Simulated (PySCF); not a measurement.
```json
{"atom": "C", "x (Å)": "2.5753", "y (Å)": "1.1822", "z (Å)": "0.2569"}
{"atom": "B", "x (Å)": "1.7617", "y (Å)": "-0.1788", "z (Å)": "0.1165"}
{"atom": "C", "x (Å)": "2.4883", "y (Å)": "-1.5893", "z (Å)": "0.2569"}
{"atom": "N", "x (Å)": "0.4353", "y (Å)": "-0.1350", "z (Å)": "-0.1419"}
{"atom": "C", "x (Å)": "-0.7825", "y (Å)": "-0.0793", "z (Å)": "-0.3071"}
{"atom": "C", "x (Å)": "-1.6939", "y (Å)": "-0.0187", "z (Å)": "-1.5055"}
{"atom": "C", "x (Å)": "-2.9066", "y (Å)": "-0.0165", "z (Å)": "-0.5574"}
{"atom": "C", "x (Å)": "-1.9638", "y (Å)": "-0.0634", "z (Å)": "0.6712"}
{"atom": "C", "x (Å)": "-2.0048", "y (Å)": "1.0958", "z (Å)": "1.5118"}
{"atom": "N", "x (Å)": "-2.0389", "y (Å)": "2.0450", "z (Å)": "2.1498"}
{"atom": "H", "x (Å)": "1.9313", "y (Å)": "2.0518", "z (Å)": "0.3572"}
{"atom": "H", "x (Å)": "3.2010", "y (Å)": "1.3357", "z (Å)": "-0.6203"}
{"atom": "H", "x (Å)": "3.2403", "y (Å)": "1.1545", "z (Å)": "1.1165"}
{"atom": "H", "x (Å)": "3.4424", "y (Å)": "-1.5974", "z (Å)": "-0.2637"}
{"atom": "H", "x (Å)": "2.7000", "y (Å)": "-1.7915", "z (Å)": "1.3054"}
{"atom": "H", "x (Å)": "1.8913", "y (Å)": "-2.4155", "z (Å)": "-0.1204"}
{"atom": "H", "x (Å)": "-1.5711", "y (Å)": "0.8852", "z (Å)": "-2.1003"}
{"atom": "H", "x (Å)": "-1.6140", "y (Å)": "-0.8819", "z (Å)": "-2.1647"}
{"atom": "H", "x (Å)": "-3.5145", "y (Å)": "0.8846", "z (Å)": "-0.6060"}
{"atom": "H", "x (Å)": "-3.5514", "y (Å)": "-0.8880", "z (Å)": "-0.6426"}
{"atom": "H", "x (Å)": "-2.0342", "y (Å)": "-0.9627", "z (Å)": "1.2876"}
```

Geometry: GFN2-xTB.

Method: PBE0/pcSseg-1, SCF density, gas phase, non-relativistic (PySCF 2.14.0).

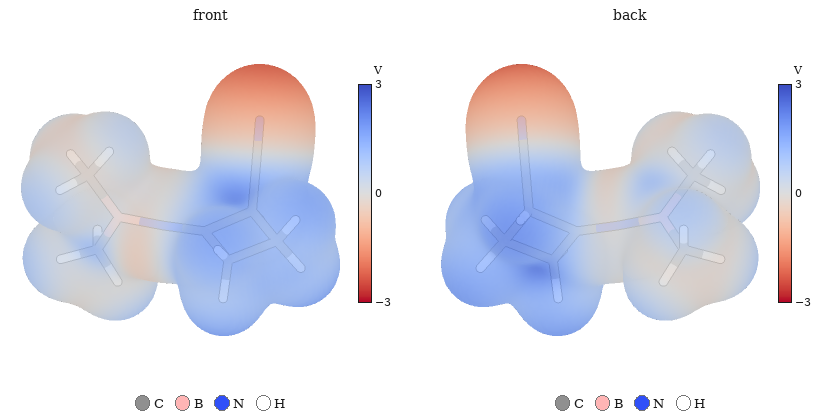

C7H11BN2. The molecular electrostatic potential painted on the density surface at 0.004 e/bohr³, seen from the front and from behind; the colour scale runs from red (negative) to blue (positive).

> Where is the surface potential most negative and most positive?

The most negative region (about −2.1 V) lies over N10, the most positive (about +1.9 V) over the C and H atoms. N10 is a likely acceptor of a hydrogen bond.

Cost: the PBE0/pcSseg-1 NMR shielding run behind this (21 atoms in its input) took 98 s of wall time on one thread of Arm Neoverse N1, with a peak memory of 1.1 GiB. The host was shared with other jobs.
